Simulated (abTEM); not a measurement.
# Atom columns of YRh along [001]: a STEM simulation

YRh (space group Pm3̄m, No. 221), a = 3.436 Å. Multislice simulation (abTEM) with 300 keV electrons focused to a probe of 25 mrad half-angle, through 21 Å of crystal along [001], with the atoms at rest. The potential is that of free atoms plus the change by bonding from a density by PBE in GPAW (a 450 eV cutoff and 7 × 7 × 7 k-points). The annular bright-field detector collects from 12 to 25 mrad. Symbols in the lower left quarter mark the atom columns.

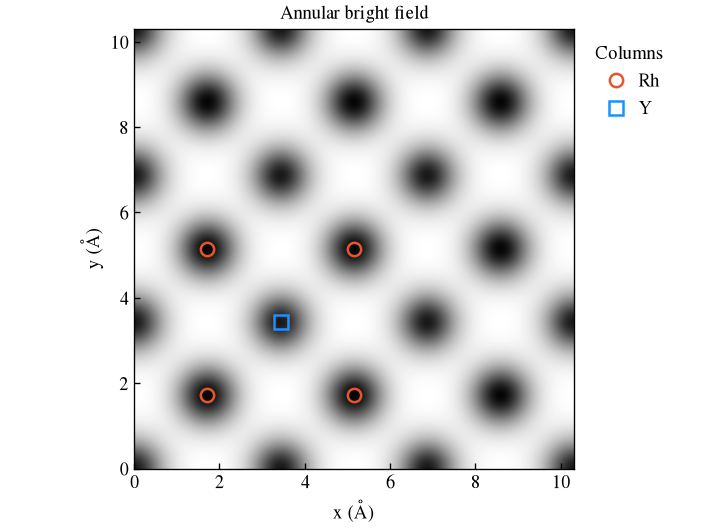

In the annular bright field atoms are dark: the Rh column lies about 21 % under the open gap and Y about 20 %.

The run says nothing on whether this crystal structure is the stable one.

Measured cost: 16 s on 1 thread of Intel Xeon at 2.80GHz (Skylake/Cascade Lake), shared host (abTEM, STEM image, YRh).
